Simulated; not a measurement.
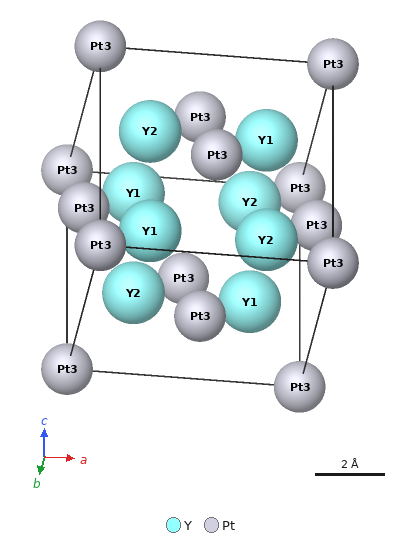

**Figure 1.** The structure as given in the input (spheres-only view of the cell 4 times as large as that of the calculation, set on its symmetry axes, seen at an oblique angle; atoms are numbered from 1 in the order of the input).

Run report: Y2Pt, geometry relaxation

The run: geometry relaxation of Y2Pt (Fm-3m, 3 atoms in the cell). Method and program: DFT PBE, scalar-relativistic, plane waves, PAW, no spin polarisation.

The structure was made by a generator, so it may or may not be a known phase. Figures and captions count atoms from 1; the log counts them from 0 in places.

Input file:
```yaml
crystal:
  lattice:
    - [0.0, 3.4482846, 3.4482846]
    - [3.4482846, 0.0, 3.4482846]
    - [3.4482846, 3.4482846, 0.0]
  atoms:
    - { symbol: "Y", position: [0.25, 0.25, 0.25] }
    - { symbol: "Y", position: [0.75, 0.75, 0.75] }
    - { symbol: Pt, position: [0.0, 0.0, 0.0] }
basis:
  ecutwfc: 420
kpoints:
  mp_grid: { grid: [12, 12, 12] }
hamiltonian:
  xc: pbe
scf:
  occupations: { method: fermi_dirac, width: 0.15 }
output:
  forces: true
  stress: true
  eigenvalues: true
  write_density: true
  write_potential: true
  elf: true
  volumetric_format: npy
relax:
  adjacent_minimum: "off"
  f_tol: 0.001
  max_steps: 60
  cell: { stress_tol: 0.01 }
```

Launch command:
```bash
dft run input.yaml --threads 1 --pin off --max-ram 3072MiB --backend cpu --events-out ev --progress --plain --runs-dir out
```

Output:
```
band count auto-derived: 25 (N_el = 40.0; filled up to band 20; 24 by the electrons, moments and atoms)
Engine: dft, x86_64-unknown-linux-gnu
Pseudopotentials: kind: paw
Pseudopotential: Y, paw, valence charge 11, recommended cutoff 420 eV (normal), Y.paw
Pseudopotential: Pt, paw, valence charge 18, recommended cutoff 420 eV (normal), Pt.paw
Functional definition: PBE
  parameter kappa = 0.804
  parameter beta = 0.06672455060314922
  exchange = pbe_x(kappa = kappa, mu = beta*pi^2/3)
  correlation = pbe_c(beta = beta)
Crystal: 3 atoms, lattice volume = 82.005 Å³
Basis set: ecut = 420 eV, 1639 PW (Γ), exchange–correlation on 72×72×72 points (8 copies of the dense FFT grid, shifted against one another)
Bands: 25, of which v1, the nominal top of the filled ones, is band 20 counted from 1 (19 counted from 0)
Symmetry: 48 space group operations
Space group: Fm-3m (ITA 225), of the structure as read, at distance tolerance 4.3e-5 Å
k-points: 72 of 1728
Non-local potential: Y, projectors of the file, l = 0: 3, l = 1: 2, l = 2: 2, l = 3: 1
Non-local potential: Pt, projectors of the file, l = 0: 3, l = 1: 2, l = 2: 2, l = 3: 1
PAW form: soft (Blöchl's): semilocal exchange-correlation on the pseudo side does not see the compensation charge
PAW one-centre angular grid: Y, 590 points (default); XC on 64 Gauss nodes
PAW one-centre angular grid: Pt, 590 points (default); XC on 64 Gauss nodes
Initial density: superposition of atomic densities (neutral atoms: chi_scale 0, normalization atom), corrected by the library's trained network
Initial wavefunctions: pseudopotential atomic-orbital guess
Functional: x = pbe(κ = 0.804, μ = 0.2195149727645171), c = pbe(β = 0.06672455060314922)
SCF iter   1: F=—  HF=-20222.975426 eV  |F-HF|=—  |Δ(HF+E_count)|=         —  Δρ=2.46e-3  dr2=4.84e-3  ethr=1.77e-3  ⟨swp⟩=4.4  Hψ=6496  notcnv=0
preconditioner: auto → Kerker (q_TF=auto, 2.421 Å⁻¹)  [metal: Δε(μ)=0.004 eV  Ē_g=4.537 eV  σ=0.150 eV  W_gap=0.01  n_scr=14 (ndim 8)  ℏωp=16.4 eV  f_vac=0.000  D(μ)=2.81/eV (n_scr^D=14)]
SCF iter   2: F=—  HF=-20222.977558 eV  |F-HF|=—  |Δ(HF+E_count)|=   2.13e-3  Δρ=1.32e-3  dr2=2.10e-3  ethr=1.21e-5  ⟨swp⟩=2.2  Hψ=3138  notcnv=0
SCF iter   3: F=—  HF=-20222.977373 eV  |F-HF|=—  |Δ(HF+E_count)|=   1.84e-4  Δρ=6.28e-4  dr2=6.98e-4  ethr=5.25e-6  ⟨swp⟩=1.1  Hψ=1804  notcnv=0
SCF iter   4: F=—  HF=-20222.977207 eV  |F-HF|=—  |Δ(HF+E_count)|=   1.66e-4  Δρ=1.88e-4  dr2=3.57e-5  ethr=1.74e-6  ⟨swp⟩=2.0  Hψ=2162  notcnv=0
SCF iter   5: F=—  HF=-20222.977214 eV  |F-HF|=—  |Δ(HF+E_count)|=   7.15e-6  Δρ=5.10e-5  dr2=3.56e-6  ethr=8.93e-8  ⟨swp⟩=2.0  Hψ=2407  notcnv=0
SCF iter   6: F=—  HF=-20222.977215 eV  |F-HF|=—  |Δ(HF+E_count)|=   1.12e-6  Δρ=2.07e-5  dr2=4.64e-7  ethr=8.90e-9  ⟨swp⟩=2.0  Hψ=2404  notcnv=0
SCF iter   7: F=-20222.977215 eV  HF=-20222.977215 eV  |F-HF|=6.95e-9  |Δ(HF+E_count)|=   3.65e-8  Δρ=2.60e-6  dr2=5.23e-9  ethr=2.50e-10  ⟨swp⟩=8.0  Hψ=11057  notcnv=0
SCF 1 converged in 7 iterations: F = -20222.977215 eV  dr2 = 5.23e-9
  greatest PAW one-centre occupation: 1.000 electrons in one spin orbital (limit 2), on the Pt atom at site 2 (counted from 0), in its partial waves of l = 0
relax step   1: F+E_penalty+E_count = -20222.97721540 eV  Δ(F+E_penalty+E_count) = +0.000e0 eV  max|allowed force component| = 1.542e-17 eV/Å  Δτ_max = 0.0000 Å  P = +0.095 GPa  Ω = 82.005 Å³  (7 SCF iters, dr2 threshold 1.00e-7 eV, accepted)
Crystal: 3 atoms, lattice volume = 82.211 Å³
Initial density: handed on by an earlier stage of this run
Initial wavefunctions: those handed on with the density
iter 1 solved again at ethr=6.35e-7 eV; its pass at ethr=3.10e-3 eV (dr2=2.54e-4 eV) is discarded
SCF iter   1: F=—  HF=-20222.977248 eV  |F-HF|=—  |Δ(HF+E_count)|=         —  Δρ=4.25e-4  dr2=3.12e-4  ethr=6.35e-7  ⟨swp⟩=2.8  Hψ=9192  notcnv=0
preconditioner: auto → Kerker (q_TF=auto, 2.420 Å⁻¹)  [metal: Δε(μ)=0.007 eV  Ē_g=4.543 eV  σ=0.150 eV  W_gap=0.01  n_scr=14 (ndim 8)  ℏωp=16.4 eV  f_vac=0.000  D(μ)=2.81/eV (n_scr^D=14)]
SCF iter   2: F=—  HF=-20222.977199 eV  |F-HF|=—  |Δ(HF+E_count)|=   4.85e-5  Δρ=1.30e-4  dr2=8.38e-6  ethr=6.35e-7  ⟨swp⟩=2.0  Hψ=2326  notcnv=0
SCF iter   3: F=—  HF=-20222.977197 eV  |F-HF|=—  |Δ(HF+E_count)|=   2.78e-6  Δρ=6.41e-5  dr2=2.48e-6  ethr=2.10e-8  ⟨swp⟩=2.1  Hψ=2444  notcnv=0
SCF iter   4: F=—  HF=-20222.977196 eV  |F-HF|=—  |Δ(HF+E_count)|=   3.60e-7  Δρ=7.67e-6  dr2=7.96e-8  ethr=6.20e-9  ⟨swp⟩=2.0  Hψ=3191  notcnv=0
SCF iter   5: F=-20222.977196 eV  HF=-20222.977196 eV  |F-HF|=2.42e-9  |Δ(HF+E_count)|=   1.19e-9  Δρ=2.03e-6  dr2=1.01e-8  ethr=5.65e-11  ⟨swp⟩=7.0  Hψ=10157  notcnv=0
SCF 2 converged in 5 iterations: F = -20222.977196 eV  dr2 = 1.01e-8
relax step   2: F+E_penalty+E_count = -20222.97719616 eV  Δ(F+E_penalty+E_count) = +1.924e-5 eV  max|allowed force component| = 5.397e-17 eV/Å  Δτ_max = 0.0000 Å  P = -0.090 GPa  Ω = 82.211 Å³  energy of the carried Pulay correction = -2.203e-5 eV  (5 SCF iters, dr2 threshold 2.26e-8 eV, accepted)
Crystal: 3 atoms, lattice volume = 82.110 Å³
iter 1 solved again at ethr=1.53e-7 eV; its pass at ethr=3.10e-3 eV (dr2=6.12e-5 eV) is discarded
SCF iter   1: F=—  HF=-20222.977245 eV  |F-HF|=—  |Δ(HF+E_count)|=         —  Δρ=2.07e-4  dr2=7.44e-5  ethr=1.53e-7  ⟨swp⟩=2.7  Hψ=9153  notcnv=0
preconditioner: auto → Kerker (q_TF=auto, 2.420 Å⁻¹)  [metal: Δε(μ)=0.006 eV  Ē_g=4.539 eV  σ=0.150 eV  W_gap=0.01  n_scr=14 (ndim 8)  ℏωp=16.4 eV  f_vac=0.000  D(μ)=2.81/eV (n_scr^D=14)]
SCF iter   2: F=—  HF=-20222.977239 eV  |F-HF|=—  |Δ(HF+E_count)|=   6.09e-6  Δρ=6.35e-5  dr2=1.96e-6  ethr=1.53e-7  ⟨swp⟩=2.0  Hψ=2303  notcnv=0
SCF iter   3: F=—  HF=-20222.977235 eV  |F-HF|=—  |Δ(HF+E_count)|=   3.25e-6  Δρ=3.10e-5  dr2=5.67e-7  ethr=4.89e-9  ⟨swp⟩=2.1  Hψ=2539  notcnv=0
SCF iter   4: F=-20222.977235 eV  HF=-20222.977235 eV  |F-HF|=2.60e-9  |Δ(HF+E_count)|=   8.51e-8  Δρ=3.48e-6  dr2=1.38e-8  ethr=5.11e-11  ⟨swp⟩=6.0  Hψ=11946  notcnv=0
SCF 3 converged in 4 iterations: F = -20222.977235 eV  dr2 = 1.38e-8
relax step   3: F+E_penalty+E_count = -20222.97723537 eV  Δ(F+E_penalty+E_count) = -3.921e-5 eV  max|allowed force component| = 8.943e-17 eV/Å  Δτ_max = 0.0000 Å  P = -0.000 GPa  Ω = 82.110 Å³  energy of the carried Pulay correction = -1.129e-5 eV  (4 SCF iters, dr2 threshold 2.04e-8 eV, accepted)
Initial wavefunctions: pseudopotential atomic-orbital guess (no wavefunctions were taken with the density)
iter 1 solved again at ethr=1.21e-7 eV; its pass at ethr=3.10e-3 eV (dr2=4.83e-5 eV) is discarded
SCF iter   1: F=—  HF=-20222.977243 eV  |F-HF|=—  |Δ(HF+E_count)|=         —  Δρ=3.90e-6  dr2=1.54e-8  ethr=1.21e-7  ⟨swp⟩=3.0  Hψ=11592  notcnv=0
eigensolver tolerance schedule: the retry pair's looser diagonalisation over-reported the residual by 3133.03 of it (diagonalisation noise at 0.14 of the residual, at the tolerance the schedule requests for it); recorded, not acted on — ethr = c·dr2/N_el stays at c = 1.0e-1
preconditioner: auto → Kerker (q_TF=auto, 2.420 Å⁻¹)  [metal: Δε(μ)=0.006 eV  Ē_g=4.542 eV  σ=0.150 eV  W_gap=0.01  n_scr=14 (ndim 8)  ℏωp=16.4 eV  f_vac=0.000  D(μ)=2.81/eV (n_scr^D=14)]
SCF iter   2: F=—  HF=-20222.977246 eV  |F-HF|=—  |Δ(HF+E_count)|=   2.26e-6  Δρ=2.60e-6  dr2=6.90e-9  ethr=3.85e-11  ⟨swp⟩=3.0  Hψ=3542  notcnv=0
SCF iter   3: F=—  HF=-20222.977246 eV  |F-HF|=—  |Δ(HF+E_count)|=  4.00e-10  Δρ=1.39e-6  dr2=3.10e-9  ethr=1.73e-11  ⟨swp⟩=2.0  Hψ=2186  notcnv=0
SCF iter   4: F=—  HF=-20222.977246 eV  |F-HF|=—  |Δ(HF+E_count)|=  2.76e-10  Δρ=4.30e-7  dr2=2.97e-10  ethr=7.75e-12  ⟨swp⟩=2.0  Hψ=2264  notcnv=0
SCF iter   5: F=—  HF=-20222.977246 eV  |F-HF|=—  |Δ(HF+E_count)|=  7.28e-12  Δρ=1.55e-7  dr2=4.39e-11  ethr=1.00e-12  ⟨swp⟩=2.0  Hψ=2012  notcnv=0
SCF iter   6: F=—  HF=-20222.977246 eV  |F-HF|=—  |Δ(HF+E_count)|=  1.09e-11  Δρ=5.35e-8  dr2=3.01e-12  ethr=1.00e-12  ⟨swp⟩=1.0  Hψ=1800  notcnv=0
SCF iter   7: F=-20222.977246 eV  HF=-20222.977246 eV  |F-HF|=7.28e-12  |Δ(HF+E_count)|=  1.46e-11  Δρ=4.95e-9  dr2=1.97e-14  ethr=1.00e-12  ⟨swp⟩=5.0  Hψ=6428  notcnv=0
SCF 4 converged in 7 iterations: F = -20222.977246 eV  dr2 = 1.97e-14
relax step   4: F+E_penalty+E_count = -20222.97724570 eV  Δ(F+E_penalty+E_count) = -1.032e-5 eV  max|allowed force component| = 9.869e-17 eV/Å  Δτ_max = 0.0000 Å  P = -0.000 GPa  Ω = 82.110 Å³  stress off target by 2.22e-4 GPa  SCF on the basis re-selected at this cell (its energy is not comparable with the rows above)  (7 SCF iters)
```

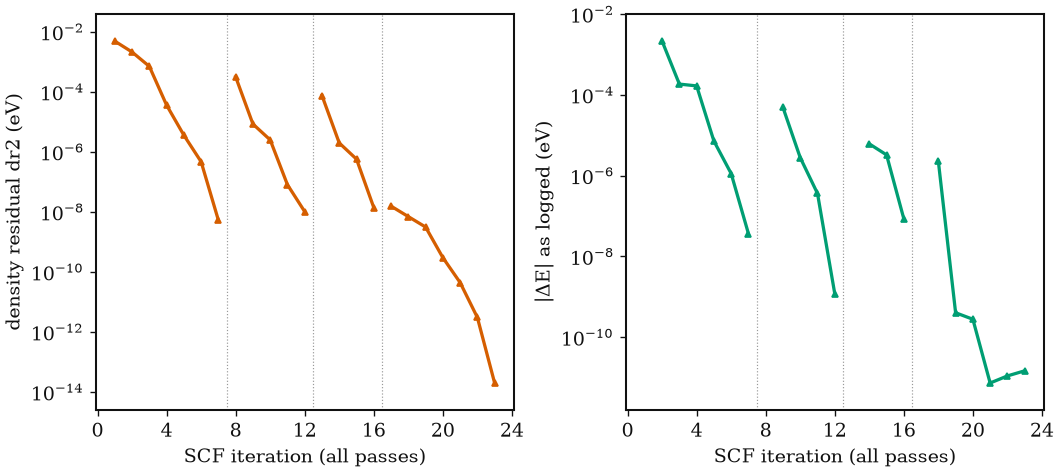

**Figure 2.** Convergence of the self-consistent field: density residual dr2 and size of the energy change against the SCF iteration. The dotted lines part the SCF passes of the relaxation: geometry steps, rejected trials and re-solves on a re-selected basis. The passes take 7, 5, 4 and 7 iterations.

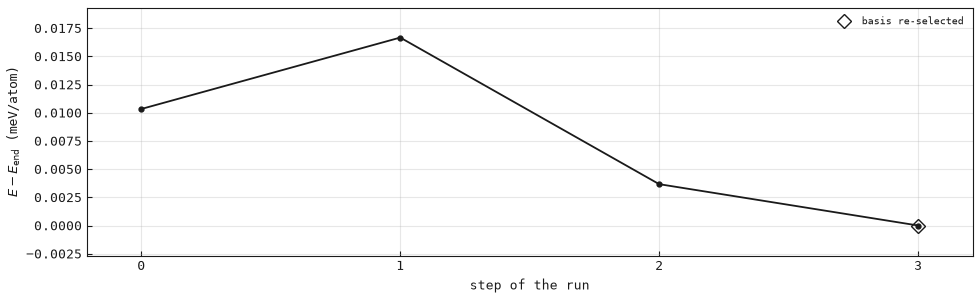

**Figure 3.** Progress of the relaxation, step by step (the first geometry is step 0 here and step 1 in the log). The energy falls by next to nothing (0.0 meV per atom) in 2 geometry steps. All forces vanish by symmetry, so only the cell relaxes. The pressure goes from 0.10 to 0.00 GPa. The atoms keep their places relative to the cell (all moves are under 0.005 Å). A last SCF at the same geometry on a re-selected plane-wave basis shifts the energy by next to nothing (0.0 meV per atom).

```
basis re-selected at this cell: Δ(F+E_penalty+E_count) = -1.032e-5 eV, ΔP = +0.000 GPa vs the last step (what re-selecting the basis moved, of the pressure what is left beyond the Pulay correction that the steps carried, after the strain that the cell walked since its last selection, with what the two solves' SCF thresholds leave and, on support functions, any second-order correction that the steps lacked; it is no measure of the basis error at this ecutwfc). This SCF's stress stands 2.22e-4 GPa from its target on what of the cell is left free (relax.cell.stress_tol is 1.00e-2 GPa) and its largest allowed force component is 9.87e-17 eV/Å (relax.f_tol is 1.00e-3 eV/Å): within both
SCF converged after 7 iterations
Free energy (F): -20222.977246 eV
Harris-Foulkes:  -20222.977246 eV  (|F-HF|=7.28e-12)
Internal energy: -20222.766607 eV  (E = F + TS)
E sigma→0 (E₀):  -20222.871927 eV
Entropy (-TS):   -0.210638 eV (-70.213 meV/atom)
Fermi energy:    11.813405 eV
--- Per-component energies (eV) ---
  E_band       = -537.239326
  E_kinetic    = 1248.160655
  E_local      = -3832.495995  (includes V_loc(G=0)·N_el)
  E_nonlocal   = 297.927958
  E_hartree    = 1423.946163
  E_xc         = -609.639288
  E_vxc        = -702.435567  (∫ρ·V_xc dr)
  E_paw        = -15104.719094  (= ΣΔE_a)
  E_vpaw       = -396.288915  (= ΣTr[D̂ρ^β])
  E_aug_tail   = 0.000207  (compensation charges beyond the density's cutoff)
  E_ewald      = -3645.947213
  E_smearing   = -0.210638  (= −TS)
  E_closure    = 0.000000  (closes the sum)
  Σ components = -20222.977246   (vs F -20222.977246, Δ=0.00e0)
--- Forces (eV/Å), atoms counted from 1 ---
  atom   1  Y     -0.00000000     0.00000000     0.00000000
  atom   2  Y      0.00000000    -0.00000000     0.00000000
  atom   3  Pt    -0.00000000     0.00000000     0.00000000
  max |Σ_I F_I| component: 1.85e-17 eV/Å
--- Stress (GPa, compression-positive) ---
       -0.000222       0.000000       0.000000
        0.000000      -0.000222       0.000000
        0.000000       0.000000      -0.000222
  P = ⅓ Tr σ = -0.0002 GPa (-0.002 kbar)
--- Band table (eV; the first three rows and the last of 72) ---
  k-point 0: bands = ["-86.8896", "-41.0805", "-41.0805", "-41.0805", "-31.0937", "-30.9887", "-11.2328", "-11.2328", "-11.2328", "-10.8917", "-10.8917", "-10.8917", "5.6997", "7.9924", "7.9924", "8.4339", "8.4339", "8.4339", "10.8178", "10.8178", "10.8178", "12.8773", "12.8773", "15.6087", "16.5480"]
  k-point 1: bands = ["-86.8896", "-41.0805", "-41.0805", "-41.0805", "-31.0917", "-30.9904", "-11.2273", "-11.2273", "-11.2273", "-10.9006", "-10.8980", "-10.8980", "5.7829", "8.0112", "8.0112", "8.4043", "8.4232", "8.4232", "10.7512", "10.8791", "10.8791", "12.8902", "12.8902", "15.8520", "16.2681"]
  k-point 2: bands = ["-86.8896", "-41.0806", "-41.0805", "-41.0805", "-31.0861", "-30.9956", "-11.2117", "-11.2112", "-11.2112", "-10.9253", "-10.9161", "-10.9161", "6.0226", "8.0635", "8.0635", "8.3304", "8.3944", "8.3944", "10.5778", "11.0542", "11.0542", "12.9362", "12.9362", "15.6233", "16.0179"]
  k-point 71: bands = ["-86.8896", "-41.0809", "-41.0809", "-41.0806", "-31.0393", "-31.0393", "-11.3227", "-11.3023", "-11.0702", "-11.0702", "-10.8419", "-10.8333", "7.9301", "7.9342", "7.9342", "8.0769", "8.2955", "8.5596", "10.8932", "10.8932", "12.0942", "12.9286", "12.9286", "13.1840", "14.7478"]
--- Relaxed structure (3 steps of the walk, 3 accepted, 1 SCFs on fresh bases) ---
  F+E_penalty+E_count = -20222.97724570 eV   max|allowed force component| = 9.869e-17 eV/Å   (the final SCF, on the basis selected at the relaxed cell)
  cell:  # Å, volume = 82.1105 Å³
    - [-1.273843008223897e-35, 3.449764818337765, 3.449764818337765]
    - [3.449764818337765, -6.369215041119488e-35, 3.449764818337765]
    - [3.449764818337765, 3.449764818337765, -1.1464587074015077e-34]
  atoms:
    - { symbol: Y, position: [0.24999999999999997, 0.24999999999999997, 0.24999999999999997] }
    - { symbol: Y, position: [0.7499999999999998, 0.7499999999999998, 0.7499999999999998] }
    - { symbol: Pt, position: [-5.108842235447546e-35, 8.948655331983211e-35, 1.2726653255563279e-36] }
```

Trajectory as extended XYZ (Å, eV, eV/Å), 4 frames, from step=1 to step=4:
```
3
Lattice="0.0000 3.4483 3.4483 3.4483 0.0000 3.4483 3.4483 3.4483 0.0000" Properties=species:S:1:pos:R:3:forces:R:3 step=1 energy=-20222.97721 pressure_GPa=0.10
Y     1.7241    1.7241    1.7241    0.0000   0.0000   0.0000
Y     5.1724    5.1724    5.1724    0.0000   0.0000   0.0000
Pt    0.0000    0.0000    0.0000    0.0000   0.0000   0.0000
3
Lattice="0.0000 3.4512 3.4512 3.4512 0.0000 3.4512 3.4512 3.4512 0.0000" Properties=species:S:1:pos:R:3:forces:R:3 step=2 energy=-20222.97720 pressure_GPa=-0.09
Y     1.7256    1.7256    1.7256    0.0000   0.0000   0.0000
Y     5.1768    5.1768    5.1768    0.0000   0.0000   0.0000
Pt    0.0000    0.0000    0.0000    0.0000   0.0000   0.0000
3
Lattice="0.0000 3.4498 3.4498 3.4498 0.0000 3.4498 3.4498 3.4498 0.0000" Properties=species:S:1:pos:R:3:forces:R:3 step=3 energy=-20222.97723 pressure_GPa=-0.00
Y     1.7249    1.7249    1.7249    0.0000   0.0000   0.0000
Y     5.1746    5.1746    5.1746    0.0000   0.0000   0.0000
Pt    0.0000    0.0000    0.0000    0.0000   0.0000   0.0000
3
Lattice="0.0000 3.4498 3.4498 3.4498 0.0000 3.4498 3.4498 3.4498 0.0000" Properties=species:S:1:pos:R:3:forces:R:3 step=4 energy=-20222.97725 pressure_GPa=-0.00
Y     1.7249    1.7249    1.7249    0.0000   0.0000   0.0000
Y     5.1746    5.1746    5.1746    0.0000   0.0000   0.0000
Pt    0.0000    0.0000    0.0000    0.0000   0.0000   0.0000
```

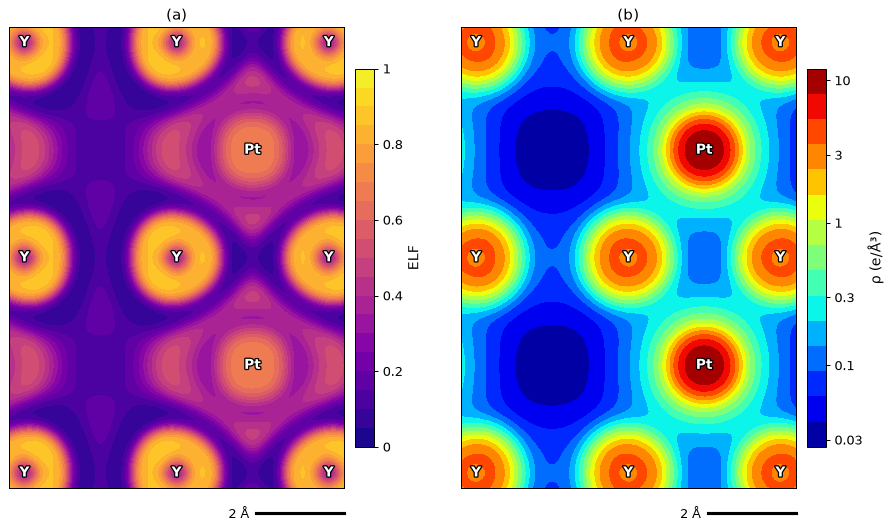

**Figure 4.** (a) electron localisation function; (b) valence pseudo-density on the (101) plane of the conventional cell. Y–Pt (2.99 Å): ρ is about 0.25 e/Å³ halfway; the ELF is about 0.30 at the midpoint (no shared electron pair). Away from the nuclei the density in this plane falls to 0.03 e/Å³ at its lowest. The strong features right at Y and Pt lie inside the PAW spheres (semicore, d or f shells) and say nothing about bonding. In a PAW calculation such maps are meaningful between the atoms, not at the nuclei.

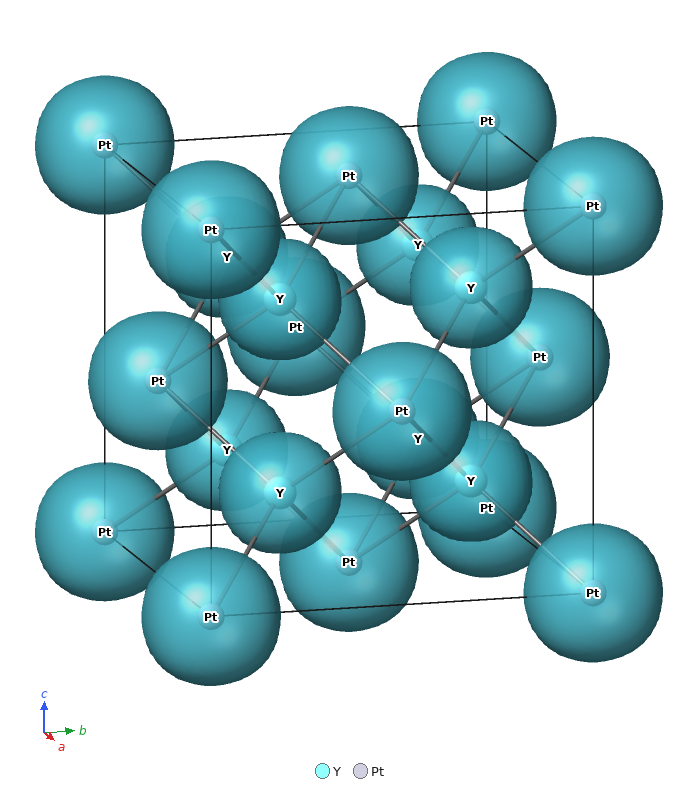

**Figure 5.** Isosurface of the valence pseudo-density at 0.4 e/Å³ (cyan), seen slightly off an axis. Sticks mark near contacts. The outline is the cell set on symmetry axes. At this value the density breaks into separate islands; it holds about 75 % of the electrons treated as valence (semicore included). It is pinched off along the Y–Pt (2.99 Å) contacts. On the grid the lowest density along these lines, outside the cores, is 0.24 e/Å³ (Y–Pt, 2.99 Å).

Results in brief:

| quantity | value |
| --- | --- |
| outcome | converged |
| space group (tolerance 0.01 Å) | Fm-3m (225) |
| electrons treated | 40 |
| free energy | −20222.9772 eV |
| Fermi energy | 11.813 eV |
| gap on the k-point mesh | none (metallic) |
| pressure | 0.00 GPa |
| final volume | 82.11 Å³ |
| largest force (length of the vector) at the end | under 0.001 eV/Å |
| final cell | a = 4.879 Å, b = 4.879 Å, c = 4.879 Å, α = 60.00°, β = 60.00°, γ = 60.00° |
| hardware | 1 thread of Intel Xeon (Granite Rapids), 176 GiB of memory available, shared host |
| wall time | 16 s |
| peak memory | 0.47 GiB |

Notes:

Spin–orbit coupling is left out, which matters for Pt.
